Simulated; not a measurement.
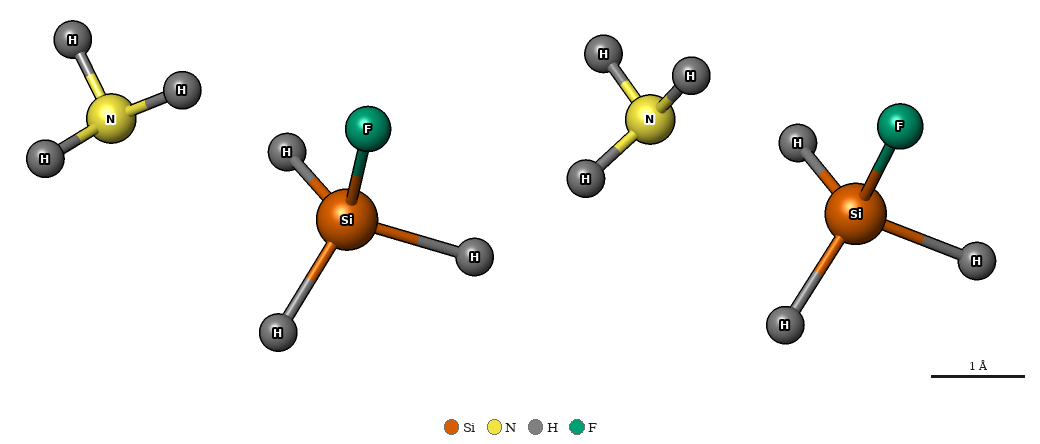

Two geometries of SiNH₆F, drawn at one scale. One is the start of a relaxation, the other its converged end. A ball-and-stick model, seen from a free direction.

Computed with an electronic-structure code, RKS PBE0/def2-SVP. Set-up: no spin polarisation; force threshold 0.03 eV/Å; at most 50 steps.

> Which one is relaxed?

The right one is the relaxed one. The run was meant to prepare an end point of a later path (reaction) calculation, from a guessed geometry; whether the relaxed structure still is that end point isn't judged here. The atom that moves furthest after the best rigid fit is an H atom (0.38 Å). By element the largest moves are H 0.38 Å, N 0.20 Å, Si 0.15 Å, F 0.14 Å. Among the contacts that change: N–Si 3.017 → 2.684 Å, F–Si 1.615 → 1.636 Å, H–N 1.037 → 1.019 Å, H–Si 1.499 → 1.503 Å. Among the angles between lasting bonds that change: H–Si–F 110.4° → 113.3°, H–Si–F 105.0° → 102.2°, H–Si–H 108.5° → 105.9°. Over 6 accepted moves (7 points after the start) the energy falls by 0.051 eV. The largest force component goes from 0.58 to 0.023 eV/Å. The line search rejected the trial step at point 4 of the run, counted from 0.

Run time: the PBE0/def2-SVP relaxation behind this (9 atoms in its input) took 9.1 s (wall time) on one thread of AMD EPYC 9R45 (Zen 5), with a peak memory of 0.15 GiB. Launch command: `dft run input.yaml --threads 1 --pin off --max-ram 2048MiB --backend cpu --events-out ev --progress --plain --runs-dir out`. The host was shared, and the program was a development build.
